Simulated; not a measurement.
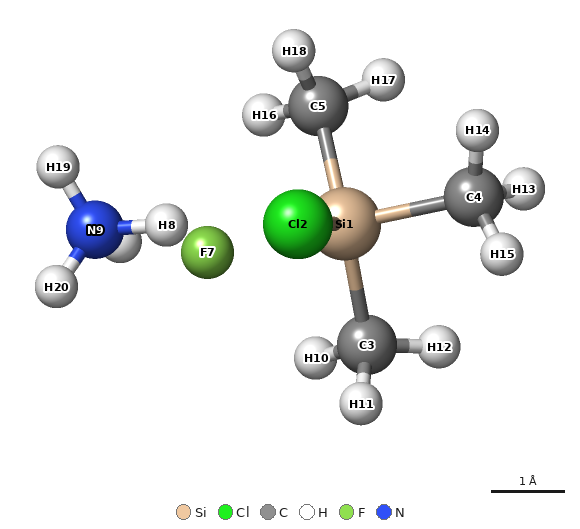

This is the input geometry for a constrained relaxation of C3H13ClFNSi. Style: ball-and-stick. Shown at a tilt.

The reaction that was planned forms Si1–F7, H6–N9, Cl2–H8 and breaks Si1–Cl2, H6–F7, H8–N9 (atoms numbered from 1 in input order).

The calculation used RKS PBE0-D4/def2-SVP.

The input:
```yaml
crystal:
  periodic: [false, false, false]
  atoms:
    - {symbol: Si, position_ang: [-0.594400, 0.185200, 0.100400]}
    - {symbol: Cl, position_ang: [1.319700, 1.408100, -0.203200]}
    - {symbol: C, position_ang: [-1.714600, -0.115600, -1.411100]}
    - {symbol: C, position_ang: [-1.397100, 1.818300, 0.778700]}
    - {symbol: C, position_ang: [-0.601700, -0.863900, 1.693200]}
    - {symbol: H, position_ang: [2.086800, -1.306900, -0.820100]}
    - {symbol: F, position_ang: [0.535500, -1.229800, -0.650400]}
    - {symbol: H, position_ang: [2.619900, 0.182900, -0.578800]}
    - {symbol: N, position_ang: [3.020100, -0.812200, -0.806000]}
    - {symbol: H, position_ang: [-1.757200, -1.165400, -1.673100]}
    - {symbol: H, position_ang: [-1.352000, 0.424900, -2.279400]}
    - {symbol: H, position_ang: [-2.721400, 0.227700, -1.205200]}
    - {symbol: H, position_ang: [-2.424400, 1.639400, 1.088800]}
    - {symbol: H, position_ang: [-0.867900, 2.214700, 1.644000]}
    - {symbol: H, position_ang: [-1.424700, 2.609700, 0.031000]}
    - {symbol: H, position_ang: [-0.578500, -1.924900, 1.476900]}
    - {symbol: H, position_ang: [-1.496500, -0.654100, 2.266500]}
    - {symbol: H, position_ang: [0.252500, -0.633500, 2.322100]}
    - {symbol: H, position_ang: [3.617600, -1.160800, -0.063500]}
    - {symbol: H, position_ang: [3.478200, -0.843800, -1.710800]}
basis:
  gaussian: {orbitals: def2-SVP}
hamiltonian: {xc: pbe0, dispersion: d4}
relax: {f_tol: 0.04, max_steps: 150, escape_saddle: false, constraints: [{distance: [0, 6]}, {distance: [5, 8]}, {distance: [1, 7]}, {distance: [0, 1]}, {distance: [5, 6]}, {distance: [7, 8]}]}
```

Command:
```bash
dft run in.yaml --threads 4 --pin off --events-out ev --progress --plain --max-ram 66560MiB --backend cuda --devices 0, --max-vram 37GiB
```

What does the optimiser find from here?

Answer. Over 3 geometry steps the energy falls by 0.074 eV. The largest force component left free by the constraints goes from 0.79 to 0.021 eV/Å. The largest move after the best rigid fit is that of H11, 0.067 Å. Largest moves by element: H 0.067 Å, C 0.046 Å, F 0.018 Å, Si 0.016 Å, Cl 0.015 Å, N 0.013 Å. Near-neighbour distances that change, for instance: Si1–C4 1.942 → 1.920 Å, Si1–C3 1.905 → 1.886 Å, C3–H11 1.085 → 1.103 Å, C4–H13 1.088 → 1.105 Å. Among the angles between lasting bonds that change: Si1–C5–H18 111.4° → 108.6°, Si1–C3–H11 111.1° → 108.4°, C3–Si1–C5 125.0° → 122.6°.

Final geometry:

```xyz
20

Si   -0.5938    0.1942    0.1131
Cl    1.3150    1.4225   -0.2018
C    -1.7078   -0.1303   -1.3739
C    -1.3777    1.8168    0.7755
C    -0.6439   -0.8668    1.6740
H     2.0908   -1.3194   -0.8071
F     0.5408   -1.2163   -0.6390
H     2.5956    0.1824   -0.5955
N     3.0143   -0.8066   -0.8159
H    -1.7354   -1.1973   -1.6327
H    -1.2975    0.4140   -2.2412
H    -2.7273    0.2477   -1.1997
H    -2.4209    1.6019    1.0708
H    -0.8508    2.2130    1.6590
H    -1.4024    2.6137    0.0140
H    -0.6289   -1.9392    1.4365
H    -1.5264   -0.6271    2.2878
H     0.2469   -0.6387    2.2838
H     3.6415   -1.1272   -0.0798
H     3.4678   -0.8376   -1.7277
```

After the run, drawn alike:

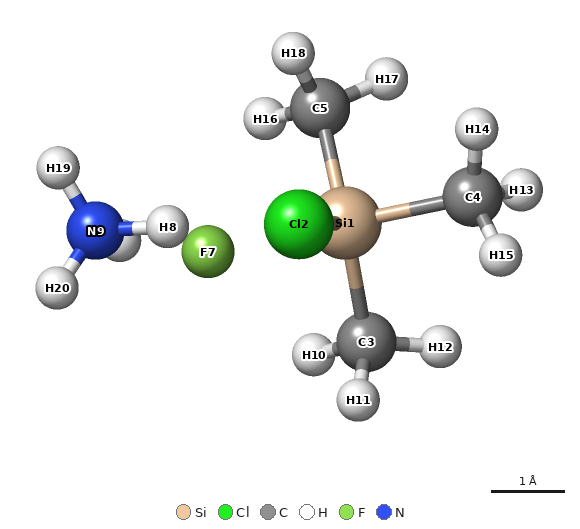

Timing: the PBE0-D4/def2-SVP run behind this (20 atoms in its input) took 12 s of wall time on one NVIDIA H100 GPU, with 4 threads of AMD EPYC 7R13. The host and GPU were shared, so the time is rough. The program was a development build.
